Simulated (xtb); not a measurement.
# singlet C5H7Si+ at 3 levels

Wanted: a comparison of 3 runs (GFN2-xTB, GFN0-xTB, GFN1-xTB) of singlet C5H7Si+. 

Program for the calculation: xtb 6.7.1.

6 further runs of the same task are left out: 6 set aside as unsound or not needed.

## (1) Starting point

The species is C5H7Si+ (13 atoms), meant as a singlet with charge +1. SMILES of the parent species: `C[SiH]1C=[C]C=C1`. The coordinates come from a GFN2-xTB relaxation. That shape belongs to the parent species and isn't relaxed for this state.

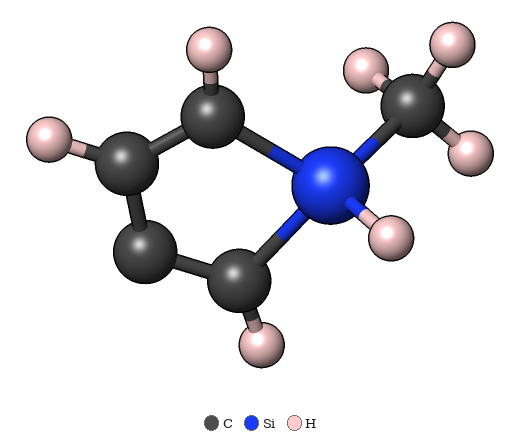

The structure, seen from a chosen angle (carbon dark grey, silicon blue, hydrogen pink).

## (2) Energy and gradient at GFN2-xTB (run 1)

Input file .CHRG:

```
1
```

Input file .UHF:

```
0
```

Input file start.xyz:

```xyz
13
C5H7Si
C     -1.08230000    -0.09951000    -1.71187000
Si     0.42595000     0.22488000    -0.60641000
C      0.95402000    -1.32396000     0.43283000
C      0.80035000    -0.99080000     1.68754000
C      0.30579000     0.31258000     2.05030000
C      0.04051000     1.12287000     1.01255000
H     -0.82758000    -0.76351000    -2.53130000
H     -1.89377000    -0.55344000    -1.15133000
H     -1.44820000     0.82857000    -2.13953000
H      1.56679000     0.78933000    -1.33589000
H      1.31686000    -2.25828000     0.05010000
H      0.17075000     0.58450000     3.08762000
H     -0.32920000     2.12676000     1.15540000
```

Launch:

```sh
$ xtb start.xyz --grad --parallel 1 | tee run.log
```

Output:

```text
* xtb version 6.7.1
[...]
          :  # basis functions                  37          :
[...]
          :  # electrons                        30          :
[...]
          :  Hamiltonian                  GFN2-xTB          :
[...]
          :  net charge                          1          :
          :  unpaired electrons                  0          :
[...]
   *** convergence criteria satisfied after 16 iterations ***
[...]
         ::                     SUMMARY                     ::
         :::::::::::::::::::::::::::::::::::::::::::::::::::::
         :: total energy             -15.411155062385 Eh    ::
         :: gradient norm              0.139282297373 Eh/a0 ::
         :: HOMO-LUMO gap              1.567639175079 eV    ::
         ::.................................................::
         :: SCC energy               -15.688600354812 Eh    ::
         :: -> isotropic ES            0.106762015476 Eh    ::
         :: -> anisotropic ES         -0.014283394207 Eh    ::
         :: -> anisotropic XC          0.009489206772 Eh    ::
         :: -> dispersion             -0.007657765779 Eh    ::
         :: repulsion energy           0.277445292426 Eh    ::
         :: add. restraining           0.000000000000 Eh    ::
         :: total charge               1.000000000000 e     ::
         :::::::::::::::::::::::::::::::::::::::::::::::::::::
[...]
        15        2.0000           -0.5946429             -16.1811 (HOMO)
        16                         -0.5370332             -14.6134 (LUMO)
[...]
          | TOTAL ENERGY              -15.411155062385 Eh   |
          | GRADIENT NORM               0.139282297373 Eh/α |
          | HOMO-LUMO GAP               1.567639175079 eV   |
           -------------------------------------------------
[...]
```

Standard error:

```text
normal termination of xtb
```

Wall time 0.11 s (1 thread of Intel Xeon Platinum 8259CL at 2.50GHz (Skylake/Cascade Lake), shared host).

## (3) Energy and gradient at GFN0-xTB (run 2)

Input file struc.xyz:

```xyz
13
C5H7Si
C     -1.08230000    -0.09951000    -1.71187000
Si     0.42595000     0.22488000    -0.60641000
C      0.95402000    -1.32396000     0.43283000
C      0.80035000    -0.99080000     1.68754000
C      0.30579000     0.31258000     2.05030000
C      0.04051000     1.12287000     1.01255000
H     -0.82758000    -0.76351000    -2.53130000
H     -1.89377000    -0.55344000    -1.15133000
H     -1.44820000     0.82857000    -2.13953000
H      1.56679000     0.78933000    -1.33589000
H      1.31686000    -2.25828000     0.05010000
H      0.17075000     0.58450000     3.08762000
H     -0.32920000     2.12676000     1.15540000
```

Launch:

```sh
$ xtb struc.xyz --chrg 1 --gfn0 --grad --json --parallel 1 > struc.out 2> xtb.err
```

Output:

```text
* xtb version 6.7.1
[...]
          :  # basis functions                  44          :
[...]
          :  # electrons                        30          :
[...]
 Zeroth order Hamiltonian       ...        0 min,  0.001 sec ( 11.566%)
[...]
         ::                     SUMMARY                     ::
         :::::::::::::::::::::::::::::::::::::::::::::::::::::
         :: total energy             -14.421223149239 Eh    ::
         :: gradient norm              0.121905216403 Eh/a0 ::
         :: HOMO-LUMO gap              1.795884543806 eV    ::
         ::.................................................::
         :: H0 energy                -15.990209936809 Eh    ::
         :: repulsion energy           0.288389707566 Eh    ::
         :: electrostat energy         1.284145726246 Eh    ::
         :: -> Gsolv                   0.000000000000 Eh    ::
         ::    -> Gsasa                0.000000000000 Eh    ::
         ::    -> Gshift               0.000000000000 Eh    ::
         :: dispersion energy         -0.003548646242 Eh    ::
         :: short-range corr.          0.000000000000 Eh    ::
         :: add. restraining           0.000000000000 Eh    ::
         :: total charge               1.000000000000 e     ::
         :::::::::::::::::::::::::::::::::::::::::::::::::::::
[...]
        15        2.0000           -0.4252142             -11.5707 (HOMO)
        16                         -0.3592166              -9.7748 (LUMO)
[...]
          | TOTAL ENERGY              -14.421223149239 Eh   |
          | GRADIENT NORM               0.121905216403 Eh/α |
          | HOMO-LUMO GAP               1.795884543806 eV   |
           -------------------------------------------------
[...]
```

Standard error:

```text
normal termination of xtb
```

It took 0.092 s on 1 thread of Intel Xeon Platinum 8259CL at 2.50GHz (Skylake/Cascade Lake), shared host.

## (4) Energy and gradient at GFN1-xTB (run 3)

Input file mol.xyz:

```xyz
13
start
C     -1.08230000    -0.09951000    -1.71187000
Si     0.42595000     0.22488000    -0.60641000
C      0.95402000    -1.32396000     0.43283000
C      0.80035000    -0.99080000     1.68754000
C      0.30579000     0.31258000     2.05030000
C      0.04051000     1.12287000     1.01255000
H     -0.82758000    -0.76351000    -2.53130000
H     -1.89377000    -0.55344000    -1.15133000
H     -1.44820000     0.82857000    -2.13953000
H      1.56679000     0.78933000    -1.33589000
H      1.31686000    -2.25828000     0.05010000
H      0.17075000     0.58450000     3.08762000
H     -0.32920000     2.12676000     1.15540000
```

Launch:

```sh
$ xtb mol.xyz --gfn 1 --chrg 1 -u 0 --grad -P 1 > xtb.out
```

Output:

```text
* xtb version 6.7.1
[...]
          :  # basis functions                  44          :
[...]
          :  # electrons                        30          :
[...]
          :  Hamiltonian                  GFN1-xTB          :
[...]
          :  net charge                          1          :
          :  unpaired electrons                  0          :
[...]
   *** convergence criteria satisfied after 14 iterations ***
[...]
         ::                     SUMMARY                     ::
         :::::::::::::::::::::::::::::::::::::::::::::::::::::
         :: total energy             -15.591859607733 Eh    ::
         :: gradient norm              0.129074655427 Eh/a0 ::
         :: HOMO-LUMO gap              1.504009855202 eV    ::
         ::.................................................::
         :: SCC energy               -15.855168150375 Eh    ::
         :: -> electrostatic           0.095023480812 Eh    ::
         :: repulsion energy           0.268656213420 Eh    ::
         :: dispersion energy         -0.005347670779 Eh    ::
         :: halogen bond corr.         0.000000000000 Eh    ::
         :: add. restraining           0.000000000000 Eh    ::
         :: total charge               1.000000000000 e     ::
         :::::::::::::::::::::::::::::::::::::::::::::::::::::
[...]
        15        2.0000           -0.6211936             -16.9035 (HOMO)
        16                         -0.5659223             -15.3995 (LUMO)
[...]
          | TOTAL ENERGY              -15.591859607733 Eh   |
          | GRADIENT NORM               0.129074655427 Eh/α |
          | HOMO-LUMO GAP               1.504009855202 eV   |
           -------------------------------------------------
[...]
```

Standard error:

```text
normal termination of xtb
```

It took 0.088 s on 1 thread of Intel Xeon Platinum 8259CL at 2.50GHz (Skylake/Cascade Lake), shared host.

## (5) All runs side by side

```
run     level  energy (Eh)  HOMO energy (eV)  LUMO energy (eV)  HOMO–LUMO gap (eV)  wall time
  1  GFN2-xTB   -15.411155            -16.18            -14.61                1.57     0.11 s
  2  GFN0-xTB   -14.421223            -11.57             -9.77                1.80    0.092 s
  3  GFN1-xTB   -15.591860            -16.90            -15.40                1.50    0.088 s
```

## (6) What came out

```
                       quantity          value
            run 3: total energy   -15.59186 Eh
             run 3: HOMO energy      -16.90 eV
             run 3: LUMO energy      -15.40 eV
           run 3: HOMO–LUMO gap        1.50 eV
       run 3: dispersion energy  -14.04 kJ/mol
run 3: largest force on an atom     4.715 eV/Å
```

The HOMO–LUMO gap runs from 1.50 eV (GFN1-xTB) to 1.80 eV (GFN0-xTB). Force-field and semi-empirical energies have zeros of their own, so their totals don't compare. All runs together took 0.29 s, the longest 0.11 s.
